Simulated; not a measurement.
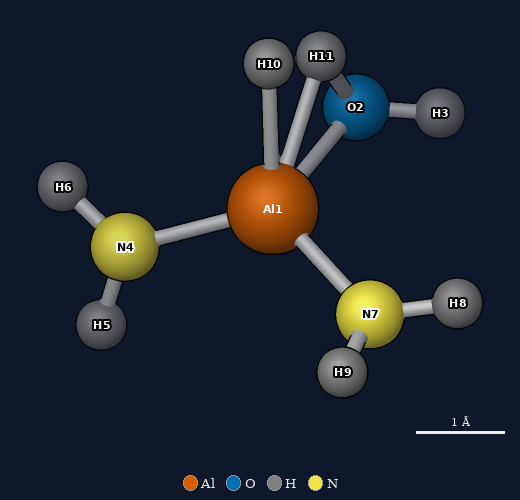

*The input geometry (ball-and-stick view, seen at a tilt; atoms are numbered from 1 in the order of the input). Sticks mark near contacts.*

## Molecular dynamics, with input and output: AlN₂H₇O (part 1 of 5)

System: AlN₂H₇O.
Method: RKS PBE0/cc-pVDZ.

It belongs to a series of runs on one base structure; here: dynamics from the highest image of the converged band. Figures and captions count atoms from 1; the log counts them from 0 in places.

## The input
```yaml
crystal:
  periodic: [false, false, false]
  atoms:
    - { symbol: Al, position_ang: [0.011884, 0.322102, -0.093113] }
    - { symbol: O, position_ang: [-0.039219, 0.1109, 1.794119] }
    - { symbol: H, position_ang: [-0.852678, -0.172467, 2.233355] }
    - { symbol: "N", position_ang: [1.550346, 0.084375, -0.975986] }
    - { symbol: H, position_ang: [1.76161, -0.752997, -1.508345] }
    - { symbol: H, position_ang: [2.414874, 0.54174, -0.708382] }
    - { symbol: "N", position_ang: [-1.542558, -0.207591, -0.819779] }
    - { symbol: H, position_ang: [-2.427388, -0.241298, -0.325557] }
    - { symbol: H, position_ang: [-1.726766, -0.107254, -1.812857] }
    - { symbol: H, position_ang: [0.102966, 1.968458, 0.651858] }
    - { symbol: H, position_ang: [-0.014569, 1.301333, 1.460585] }
basis:
  gaussian: { orbitals: cc-pVDZ }
hamiltonian:
  xc: pbe0
md:
  timestep: 0.5
  n_steps: 200
  ensemble: nve
  temperature: 300.0
  initial_velocities: maxwell_boltzmann
  seed: 8973
```

Run as:
```bash
dft run input.yaml --threads 2 --pin off --max-ram 3072MiB --backend cpu --events-out ev --progress --plain --runs-dir out
```

## What the program printed
```
Engine: dft, aarch64-unknown-linux-gnu
Functional definition: PBE0
  parameter a = 0.25
  parameter kappa = 0.804
  parameter beta = 0.06672455060314922
  exchange = (1 - a)*pbe_x(kappa = kappa, mu = beta*pi^2/3) + a*exact_x
  correlation = pbe_c(beta = beta)
1020 factors; integrals over basis functions are off by at most 3.8e-4 eV
mean field evaluation 1: about -11717.3688 eV, gradient 8.4e1 eV
mean field evaluation 2: about -11700.5930 eV, gradient 1.2e2 eV
mean field evaluation 4: about -11730.7331 eV, gradient 2.8e0 eV
mean field evaluation 8: about -11730.7791 eV, gradient 4.2e-2 eV
mean field -11730.77906153 eV, -431.0981791035 hartree, gradient 2.4e-5 eV, S^2 0.000000; 0 other end points of the search recorded, 0 dependent functions left out
the calculation of the forces begins
reference -11730.77909537 eV, -431.0981803471 hartree; 21, 21 occupied and 74, 74 virtual orbitals, 1020 factors
md step     0: t =     0.00 fs  T =   300.0 K  F+E_penalty+E_count = -11730.77906153 eV  E_kin = 0.349002 eV  conserved = -11730.43005953 eV  (24 SCF iters)
these checks for a lower state are left out or cut short: starts, cluster_reference, orbital_swaps, neighbouring_geometries, increment
1020 factors; integrals over basis functions are off by at most 3.8e-4 eV
mean field evaluation 16: about -11730.7281 eV, gradient 1.4e0 eV
mean field -11730.76329077 eV, -431.0975995390 hartree, gradient 2.4e-5 eV, S^2 0.000000; 0 other end points of the search recorded, 0 dependent functions left out
the calculation of the forces begins
reference -11730.76332464 eV, -431.0976007837 hartree; 21, 21 occupied and 74, 74 virtual orbitals, 1020 factors
md step     1: t =     0.50 fs  T =   287.0 K  F+E_penalty+E_count = -11730.76329077 eV  E_kin = 0.333827 eV  conserved = -11730.42946340 eV  (29 SCF iters)
[... from here on the SCF iterations and repeated set-up lines of each step are left out, up to the last step ...]
md step     2: t =     1.00 fs  T =   254.3 K  F+E_penalty+E_count = -11730.72411229 eV  E_kin = 0.295819 eV  conserved = -11730.42829302 eV  (29 SCF iters)
md step     3: t =     1.50 fs  T =   216.8 K  F+E_penalty+E_count = -11730.67933465 eV  E_kin = 0.252267 eV  conserved = -11730.42706773 eV  (29 SCF iters)
md step     4: t =     2.00 fs  T =   190.5 K  F+E_penalty+E_count = -11730.64785256 eV  E_kin = 0.221563 eV  conserved = -11730.42628939 eV  (28 SCF iters)
md step     5: t =     2.50 fs  T =   185.3 K  F+E_penalty+E_count = -11730.64177377 eV  E_kin = 0.215533 eV  conserved = -11730.42624036 eV  (30 SCF iters)
md step     6: t =     3.00 fs  T =   202.1 K  F+E_penalty+E_count = -11730.66197182 eV  E_kin = 0.235109 eV  conserved = -11730.42686256 eV  (28 SCF iters)
md step     7: t =     3.50 fs  T =   233.0 K  F+E_penalty+E_count = -11730.69884991 eV  E_kin = 0.271010 eV  conserved = -11730.42784027 eV  (28 SCF iters)
md step     8: t =     4.00 fs  T =   265.1 K  F+E_penalty+E_count = -11730.73715229 eV  E_kin = 0.308352 eV  conserved = -11730.42879984 eV  (29 SCF iters)
md step     9: t =     4.50 fs  T =   285.8 K  F+E_penalty+E_count = -11730.76192599 eV  E_kin = 0.332496 eV  conserved = -11730.42942972 eV  (29 SCF iters)
md step    10: t =     5.00 fs  T =   287.3 K  F+E_penalty+E_count = -11730.76368749 eV  E_kin = 0.334204 eV  conserved = -11730.42948331 eV  (29 SCF iters)
md step    11: t =     5.50 fs  T =   269.6 K  F+E_penalty+E_count = -11730.74240487 eV  E_kin = 0.313594 eV  conserved = -11730.42881057 eV  (29 SCF iters)
md step    12: t =     6.00 fs  T =   242.4 K  F+E_penalty+E_count = -11730.70952773 eV  E_kin = 0.281989 eV  conserved = -11730.42753879 eV  (29 SCF iters)
md step    13: t =     6.50 fs  T =   222.8 K  F+E_penalty+E_count = -11730.68541615 eV  E_kin = 0.259155 eV  conserved = -11730.42626144 eV  (29 SCF iters)
md step    14: t =     7.00 fs  T =   227.0 K  F+E_penalty+E_count = -11730.68992325 eV  E_kin = 0.264091 eV  conserved = -11730.42583272 eV  (28 SCF iters)
md step    15: t =     7.50 fs  T =   260.5 K  F+E_penalty+E_count = -11730.72969502 eV  E_kin = 0.303012 eV  conserved = -11730.42668252 eV  (29 SCF iters)
md step    16: t =     8.00 fs  T =   312.6 K  F+E_penalty+E_count = -11730.79204070 eV  E_kin = 0.363687 eV  conserved = -11730.42835336 eV  (26 SCF iters)
md step    17: t =     8.50 fs  T =   362.6 K  F+E_penalty+E_count = -11730.85173891 eV  E_kin = 0.421865 eV  conserved = -11730.42987433 eV  (28 SCF iters)
md step    18: t =     9.00 fs  T =   391.2 K  F+E_penalty+E_count = -11730.88555316 eV  E_kin = 0.455058 eV  conserved = -11730.43049518 eV  (29 SCF iters)
md step    19: t =     9.50 fs  T =   390.1 K  F+E_penalty+E_count = -11730.88389359 eV  E_kin = 0.453875 eV  conserved = -11730.43001833 eV  (29 SCF iters)
md step    20: t =    10.00 fs  T =   365.7 K  F+E_penalty+E_count = -11730.85419873 eV  E_kin = 0.425479 eV  conserved = -11730.42871929 eV  (29 SCF iters)
md step    21: t =    10.50 fs  T =   334.8 K  F+E_penalty+E_count = -11730.81671570 eV  E_kin = 0.389529 eV  conserved = -11730.42718687 eV  (29 SCF iters)
md step    22: t =    11.00 fs  T =   317.3 K  F+E_penalty+E_count = -11730.79521476 eV  E_kin = 0.369082 eV  conserved = -11730.42613272 eV  (29 SCF iters)
md step    23: t =    11.50 fs  T =   326.6 K  F+E_penalty+E_count = -11730.80598156 eV  E_kin = 0.379917 eV  conserved = -11730.42606431 eV  (28 SCF iters)
md step    24: t =    12.00 fs  T =   363.7 K  F+E_penalty+E_count = -11730.85013006 eV  E_kin = 0.423152 eV  conserved = -11730.42697820 eV  (29 SCF iters)
md step    25: t =    12.50 fs  T =   417.1 K  F+E_penalty+E_count = -11730.91362940 eV  E_kin = 0.485242 eV  conserved = -11730.42838765 eV  (29 SCF iters)
md step    26: t =    13.00 fs  T =   468.4 K  F+E_penalty+E_count = -11730.97461845 eV  E_kin = 0.544946 eV  conserved = -11730.42967232 eV  (29 SCF iters)
md step    27: t =    13.50 fs  T =   500.8 K  F+E_penalty+E_count = -11731.01299564 eV  E_kin = 0.582604 eV  conserved = -11730.43039190 eV  (29 SCF iters)
md step    28: t =    14.00 fs  T =   504.8 K  F+E_penalty+E_count = -11731.01759050 eV  E_kin = 0.587251 eV  conserved = -11730.43033950 eV  (29 SCF iters)
md step    29: t =    14.50 fs  T =   481.6 K  F+E_penalty+E_count = -11730.98971968 eV  E_kin = 0.560244 eV  conserved = -11730.42947588 eV  (28 SCF iters)
md step    30: t =    15.00 fs  T =   443.3 K  F+E_penalty+E_count = -11730.94369226 eV  E_kin = 0.515712 eV  conserved = -11730.42798058 eV  (28 SCF iters)
md step    31: t =    15.50 fs  T =   410.1 K  F+E_penalty+E_count = -11730.90344720 eV  E_kin = 0.477037 eV  conserved = -11730.42641015 eV  (29 SCF iters)
md step    32: t =    16.00 fs  T =   402.2 K  F+E_penalty+E_count = -11730.89346398 eV  E_kin = 0.467848 eV  conserved = -11730.42561605 eV  (29 SCF iters)
md step    33: t =    16.50 fs  T =   429.5 K  F+E_penalty+E_count = -11730.92582368 eV  E_kin = 0.499644 eV  conserved = -11730.42617925 eV  (29 SCF iters)
md step    34: t =    17.00 fs  T =   484.7 K  F+E_penalty+E_count = -11730.99177116 eV  E_kin = 0.563926 eV  conserved = -11730.42784481 eV  (28 SCF iters)
md step    35: t =    17.50 fs  T =   546.6 K  F+E_penalty+E_count = -11731.06561793 eV  E_kin = 0.635931 eV  conserved = -11730.42968643 eV  (26 SCF iters)
md step    36: t =    18.00 fs  T =   591.3 K  F+E_penalty+E_count = -11731.11864026 eV  E_kin = 0.687833 eV  conserved = -11730.43080685 eV  (29 SCF iters)
md step    37: t =    18.50 fs  T =   603.6 K  F+E_penalty+E_count = -11731.13300133 eV  E_kin = 0.702217 eV  conserved = -11730.43078463 eV  (29 SCF iters)
md step    38: t =    19.00 fs  T =   583.7 K  F+E_penalty+E_count = -11731.10870625 eV  E_kin = 0.679024 eV  conserved = -11730.42968217 eV  (29 SCF iters)
md step    39: t =    19.50 fs  T =   545.7 K  F+E_penalty+E_count = -11731.06275955 eV  E_kin = 0.634796 eV  conserved = -11730.42796369 eV  (29 SCF iters)
md step    40: t =    20.00 fs  T =   511.7 K  F+E_penalty+E_count = -11731.02167897 eV  E_kin = 0.595255 eV  conserved = -11730.42642386 eV  (29 SCF iters)
md step    41: t =    20.50 fs  T =   501.3 K  F+E_penalty+E_count = -11731.00903572 eV  E_kin = 0.583154 eV  conserved = -11730.42588169 eV  (29 SCF iters)
md step    42: t =    21.00 fs  T =   521.3 K  F+E_penalty+E_count = -11731.03307356 eV  E_kin = 0.606440 eV  conserved = -11730.42663355 eV  (28 SCF iters)
md step    43: t =    21.50 fs  T =   562.3 K  F+E_penalty+E_count = -11731.08233798 eV  E_kin = 0.654139 eV  conserved = -11730.42819921 eV  (29 SCF iters)
md step    44: t =    22.00 fs  T =   604.3 K  F+E_penalty+E_count = -11731.13277548 eV  E_kin = 0.703053 eV  conserved = -11730.42972200 eV  (28 SCF iters)
md step    45: t =    22.50 fs  T =   627.6 K  F+E_penalty+E_count = -11731.16064786 eV  E_kin = 0.730080 eV  conserved = -11730.43056786 eV  (29 SCF iters)
md step    46: t =    23.00 fs  T =   620.7 K  F+E_penalty+E_count = -11731.15260479 eV  E_kin = 0.722079 eV  conserved = -11730.43052621 eV  (29 SCF iters)
md step    47: t =    23.50 fs  T =   584.4 K  F+E_penalty+E_count = -11731.10949771 eV  E_kin = 0.679842 eV  conserved = -11730.42965528 eV  (29 SCF iters)
md step    48: t =    24.00 fs  T =   530.7 K  F+E_penalty+E_count = -11731.04561953 eV  E_kin = 0.617442 eV  conserved = -11730.42817756 eV  (29 SCF iters)
md step    49: t =    24.50 fs  T =   479.8 K  F+E_penalty+E_count = -11730.98476488 eV  E_kin = 0.558186 eV  conserved = -11730.42657900 eV  (29 SCF iters)
md step    50: t =    25.00 fs  T =   452.5 K  F+E_penalty+E_count = -11730.95207503 eV  E_kin = 0.526443 eV  conserved = -11730.42563183 eV  (29 SCF iters)
md step    51: t =    25.50 fs  T =   460.8 K  F+E_penalty+E_count = -11730.96207042 eV  E_kin = 0.536088 eV  conserved = -11730.42598199 eV  (29 SCF iters)
md step    52: t =    26.00 fs  T =   500.0 K  F+E_penalty+E_count = -11731.00918673 eV  E_kin = 0.581636 eV  conserved = -11730.42755090 eV  (29 SCF iters)
md step    53: t =    26.50 fs  T =   549.9 K  F+E_penalty+E_count = -11731.06918315 eV  E_kin = 0.639693 eV  conserved = -11730.42949058 eV  (26 SCF iters)
md step    54: t =    27.00 fs  T =   585.5 K  F+E_penalty+E_count = -11731.11193621 eV  E_kin = 0.681146 eV  conserved = -11730.43079025 eV  (29 SCF iters)
md step    55: t =    27.50 fs  T =   589.8 K  F+E_penalty+E_count = -11731.11696782 eV  E_kin = 0.686122 eV  conserved = -11730.43084627 eV  (29 SCF iters)
md step    56: t =    28.00 fs  T =   561.7 K  F+E_penalty+E_count = -11731.08304071 eV  E_kin = 0.653401 eV  conserved = -11730.42964007 eV  (29 SCF iters)
md step    57: t =    28.50 fs  T =   516.4 K  F+E_penalty+E_count = -11731.02849151 eV  E_kin = 0.600750 eV  conserved = -11730.42774112 eV  (29 SCF iters)
md step    58: t =    29.00 fs  T =   478.0 K  F+E_penalty+E_count = -11730.98222179 eV  E_kin = 0.556062 eV  conserved = -11730.42615963 eV  (29 SCF iters)
md step    59: t =    29.50 fs  T =   466.3 K  F+E_penalty+E_count = -11730.96822189 eV  E_kin = 0.542416 eV  conserved = -11730.42580627 eV  (28 SCF iters)
md step    60: t =    30.00 fs  T =   485.8 K  F+E_penalty+E_count = -11730.99198722 eV  E_kin = 0.565182 eV  conserved = -11730.42680529 eV  (29 SCF iters)
md step    61: t =    30.50 fs  T =   524.5 K  F+E_penalty+E_count = -11731.03855974 eV  E_kin = 0.610124 eV  conserved = -11730.42843577 eV  (29 SCF iters)
md step    62: t =    31.00 fs  T =   561.5 K  F+E_penalty+E_count = -11731.08298725 eV  E_kin = 0.653186 eV  conserved = -11730.42980154 eV  (29 SCF iters)
md step    63: t =    31.50 fs  T =   578.9 K  F+E_penalty+E_count = -11731.10384481 eV  E_kin = 0.673420 eV  conserved = -11730.43042475 eV  (28 SCF iters)
md step    64: t =    32.00 fs  T =   568.0 K  F+E_penalty+E_count = -11731.09109377 eV  E_kin = 0.660828 eV  conserved = -11730.43026545 eV  (28 SCF iters)
md step    65: t =    32.50 fs  T =   531.1 K  F+E_penalty+E_count = -11731.04734759 eV  E_kin = 0.617894 eV  conserved = -11730.42945376 eV  (28 SCF iters)
md step    66: t =    33.00 fs  T =   479.5 K  F+E_penalty+E_count = -11730.98598815 eV  E_kin = 0.557819 eV  conserved = -11730.42816878 eV  (28 SCF iters)
md step    67: t =    33.50 fs  T =   430.8 K  F+E_penalty+E_count = -11730.92789199 eV  E_kin = 0.501129 eV  conserved = -11730.42676309 eV  (28 SCF iters)
md step    68: t =    34.00 fs  T =   403.5 K  F+E_penalty+E_count = -11730.89529546 eV  E_kin = 0.469424 eV  conserved = -11730.42587141 eV  (29 SCF iters)
md step    69: t =    34.50 fs  T =   408.9 K  F+E_penalty+E_count = -11730.90183165 eV  E_kin = 0.475699 eV  conserved = -11730.42613307 eV  (29 SCF iters)
md step    70: t =    35.00 fs  T =   443.2 K  F+E_penalty+E_count = -11730.94318266 eV  E_kin = 0.515578 eV  conserved = -11730.42760507 eV  (28 SCF iters)
md step    71: t =    35.50 fs  T =   487.5 K  F+E_penalty+E_count = -11730.99663828 eV  E_kin = 0.567101 eV  conserved = -11730.42953689 eV  (29 SCF iters)
md step    72: t =    36.00 fs  T =   517.2 K  F+E_penalty+E_count = -11731.03254017 eV  E_kin = 0.601691 eV  conserved = -11730.43084868 eV  (25 SCF iters)
md step    73: t =    36.50 fs  T =   515.7 K  F+E_penalty+E_count = -11731.03070752 eV  E_kin = 0.599897 eV  conserved = -11730.43081064 eV  (29 SCF iters)
md step    74: t =    37.00 fs  T =   483.3 K  F+E_penalty+E_count = -11730.99168925 eV  E_kin = 0.562272 eV  conserved = -11730.42941707 eV  (29 SCF iters)
md step    75: t =    37.50 fs  T =   437.8 K  F+E_penalty+E_count = -11730.93678598 eV  E_kin = 0.509360 eV  conserved = -11730.42742646 eV  (29 SCF iters)
md step    76: t =    38.00 fs  T =   404.3 K  F+E_penalty+E_count = -11730.89629566 eV  E_kin = 0.470284 eV  conserved = -11730.42601191 eV  (28 SCF iters)
md step    77: t =    38.50 fs  T =   400.4 K  F+E_penalty+E_count = -11730.89176432 eV  E_kin = 0.465780 eV  conserved = -11730.42598455 eV  (29 SCF iters)
md step    78: t =    39.00 fs  T =   426.9 K  F+E_penalty+E_count = -11730.92381701 eV  E_kin = 0.496633 eV  conserved = -11730.42718408 eV  (29 SCF iters)
md step    79: t =    39.50 fs  T =   468.9 K  F+E_penalty+E_count = -11730.97424887 eV  E_kin = 0.545518 eV  conserved = -11730.42873125 eV  (29 SCF iters)
md step    80: t =    40.00 fs  T =   506.4 K  F+E_penalty+E_count = -11731.01889772 eV  E_kin = 0.589078 eV  conserved = -11730.42982005 eV  (29 SCF iters)
md step    81: t =    40.50 fs  T =   524.3 K  F+E_penalty+E_count = -11731.04006933 eV  E_kin = 0.609907 eV  conserved = -11730.43016205 eV  (29 SCF iters)
md step    82: t =    41.00 fs  T =   517.3 K  F+E_penalty+E_count = -11731.03163574 eV  E_kin = 0.601773 eV  conserved = -11730.42986292 eV  (29 SCF iters)
md step    83: t =    41.50 fs  T =   489.0 K  F+E_penalty+E_count = -11730.99801602 eV  E_kin = 0.568897 eV  conserved = -11730.42911878 eV  (29 SCF iters)
md step    84: t =    42.00 fs  T =   449.7 K  F+E_penalty+E_count = -11730.95122084 eV  E_kin = 0.523130 eV  conserved = -11730.42809114 eV  (29 SCF iters)
md step    85: t =    42.50 fs  T =   413.4 K  F+E_penalty+E_count = -11730.90790974 eV  E_kin = 0.480900 eV  conserved = -11730.42700933 eV  (29 SCF iters)
md step    86: t =    43.00 fs  T =   394.5 K  F+E_penalty+E_count = -11730.88522009 eV  E_kin = 0.458905 eV  conserved = -11730.42631486 eV  (29 SCF iters)
md step    87: t =    43.50 fs  T =   401.6 K  F+E_penalty+E_count = -11730.89370255 eV  E_kin = 0.467165 eV  conserved = -11730.42653787 eV  (29 SCF iters)
md step    88: t =    44.00 fs  T =   431.3 K  F+E_penalty+E_count = -11730.92959011 eV  E_kin = 0.501770 eV  conserved = -11730.42782002 eV  (29 SCF iters)
md step    89: t =    44.50 fs  T =   467.4 K  F+E_penalty+E_count = -11730.97324579 eV  E_kin = 0.543693 eV  conserved = -11730.42955305 eV  (29 SCF iters)
md step    90: t =    45.00 fs  T =   488.2 K  F+E_penalty+E_count = -11730.99859944 eV  E_kin = 0.567935 eV  conserved = -11730.43066481 eV  (26 SCF iters)
md step    91: t =    45.50 fs  T =   480.3 K  F+E_penalty+E_count = -11730.98917591 eV  E_kin = 0.558787 eV  conserved = -11730.43038847 eV  (29 SCF iters)
md step    92: t =    46.00 fs  T =   447.4 K  F+E_penalty+E_count = -11730.94940054 eV  E_kin = 0.520528 eV  conserved = -11730.42887218 eV  (29 SCF iters)
md step    93: t =    46.50 fs  T =   408.4 K  F+E_penalty+E_count = -11730.90220739 eV  E_kin = 0.475072 eV  conserved = -11730.42713560 eV  (29 SCF iters)
md step    94: t =    47.00 fs  T =   384.7 K  F+E_penalty+E_count = -11730.87381950 eV  E_kin = 0.447521 eV  conserved = -11730.42629800 eV  (29 SCF iters)
md step    95: t =    47.50 fs  T =   387.2 K  F+E_penalty+E_count = -11730.87712926 eV  E_kin = 0.450430 eV  conserved = -11730.42669964 eV  (29 SCF iters)
md step    96: t =    48.00 fs  T =   411.3 K  F+E_penalty+E_count = -11730.90632417 eV  E_kin = 0.478516 eV  conserved = -11730.42780788 eV  (29 SCF iters)
md step    97: t =    48.50 fs  T =   443.1 K  F+E_penalty+E_count = -11730.94438586 eV  E_kin = 0.515527 eV  conserved = -11730.42885929 eV  (29 SCF iters)
md step    98: t =    49.00 fs  T =   468.6 K  F+E_penalty+E_count = -11730.97453657 eV  E_kin = 0.545116 eV  conserved = -11730.42942024 eV  (29 SCF iters)
md step    99: t =    49.50 fs  T =   479.5 K  F+E_penalty+E_count = -11730.98726793 eV  E_kin = 0.557808 eV  conserved = -11730.42945947 eV  (29 SCF iters)
md step   100: t =    50.00 fs  T =   474.7 K  F+E_penalty+E_count = -11730.98134131 eV  E_kin = 0.552196 eV  conserved = -11730.42914535 eV  (29 SCF iters)
md step   101: t =    50.50 fs  T =   458.0 K  F+E_penalty+E_count = -11730.96147879 eV  E_kin = 0.532827 eV  conserved = -11730.42865149 eV  (29 SCF iters)
md step   102: t =    51.00 fs  T =   436.3 K  F+E_penalty+E_count = -11730.93564064 eV  E_kin = 0.507552 eV  conserved = -11730.42808904 eV  (29 SCF iters)
md step   103: t =    51.50 fs  T =   417.3 K  F+E_penalty+E_count = -11730.91302464 eV  E_kin = 0.485470 eV  conserved = -11730.42755509 eV  (29 SCF iters)
md step   104: t =    52.00 fs  T =   408.3 K  F+E_penalty+E_count = -11730.90219039 eV  E_kin = 0.474961 eV  conserved = -11730.42722977 eV  (29 SCF iters)
md step   105: t =    52.50 fs  T =   413.2 K  F+E_penalty+E_count = -11730.90806722 eV  E_kin = 0.480684 eV  conserved = -11730.42738295 eV  (29 SCF iters)
md step   106: t =    53.00 fs  T =   429.7 K  F+E_penalty+E_count = -11730.92802529 eV  E_kin = 0.499873 eV  conserved = -11730.42815236 eV  (29 SCF iters)
md step   107: t =    53.50 fs  T =   447.9 K  F+E_penalty+E_count = -11730.95031786 eV  E_kin = 0.521090 eV  conserved = -11730.42922831 eV  (29 SCF iters)
md step   108: t =    54.00 fs  T =   454.9 K  F+E_penalty+E_count = -11730.95908437 eV  E_kin = 0.529184 eV  conserved = -11730.42990041 eV  (26 SCF iters)
md step   109: t =    54.50 fs  T =   442.8 K  F+E_penalty+E_count = -11730.94478790 eV  E_kin = 0.515153 eV  conserved = -11730.42963455 eV  (28 SCF iters)
md step   110: t =    55.00 fs  T =   415.3 K  F+E_penalty+E_count = -11730.91178256 eV  E_kin = 0.483169 eV  conserved = -11730.42861328 eV  (29 SCF iters)
md step   111: t =    55.50 fs  T =   385.1 K  F+E_penalty+E_count = -11730.87552533 eV  E_kin = 0.447949 eV  conserved = -11730.42757620 eV  (29 SCF iters)
```

Time and hardware: a run of the PBE0/cc-pVDZ dynamics calculation behind this (11 atoms in its input) took 7.6 min of wall time on 2 threads of Arm Neoverse V1, with a peak memory of 0.19 GiB. The host was shared with other jobs. The program was a development build.
